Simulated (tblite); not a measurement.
# C8H14BN: the cost of one run

Programs: tblite 0.8.0 and PySCF 2.14.0, with density-fitted response routines of our own. Each step states its level of theory. These are calculated values for one molecule in the gas phase, unless marked as measured. Atoms count from 0, in the outputs and in this text.

**1. The starting structure**

24 atoms, charge 0, multiplicity 1; geometry from: force field or distance geometry start.

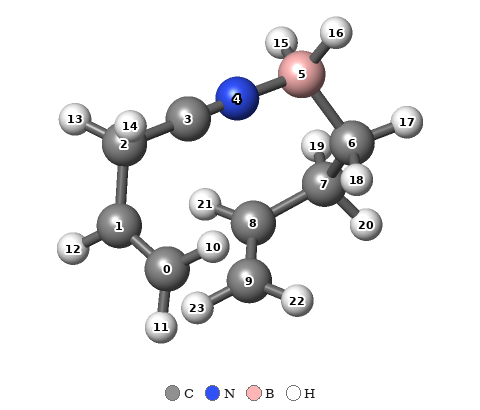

The starting geometry (carbon grey, nitrogen blue, boron pink, hydrogen white), atoms numbered; sticks join atoms by distance.

**2. Relaxing the molecule with GFN2-xTB**

The job: settings as JSON, then the geometry in Å.

```
{"job": {"kind": "relax", "xc": "GFN2-xTB", "basis": "xTB"}, "charge": 0, "multiplicity": 1}
C      2.424600    -1.468800    -1.097900
C      1.912400    -2.124100    -0.058400
C      1.951300    -1.553100     1.339600
C      1.032800    -0.395000     1.418300
N      0.314000     0.500400     1.498300
B     -0.617100     1.661900     1.557200
C     -1.075200     2.095400     0.069700
C     -2.212400     1.231200    -0.477300
C     -1.788100    -0.196100    -0.751600
C     -0.957300    -0.500100    -1.741300
H      2.841500    -0.477000    -0.980400
H      2.388500    -1.918100    -2.082900
H      1.501000    -3.121400    -0.187600
H      1.618200    -2.321500     2.061500
H      2.969600    -1.221500     1.601100
H     -1.560600     1.375400     2.238100
H     -0.048900     2.580600     2.080600
H     -1.428100     3.139700     0.120500
H     -0.203800     2.070000    -0.608500
H     -3.062600     1.224500     0.242300
H     -2.595000     1.684700    -1.422000
H     -2.202300    -0.988500    -0.138600
H     -0.532900     0.281100    -2.373800
H     -0.681300    -1.540000    -1.922200
```

On the command line:

```sh
> OMP_NUM_THREADS=1 python probes_run.py task.json out
```

This one command runs all jobs of the session in turn.

Q: Estimate the wall time of this first job on 1 thread of Arm Neoverse N1, shared host.

About 2.6 s.
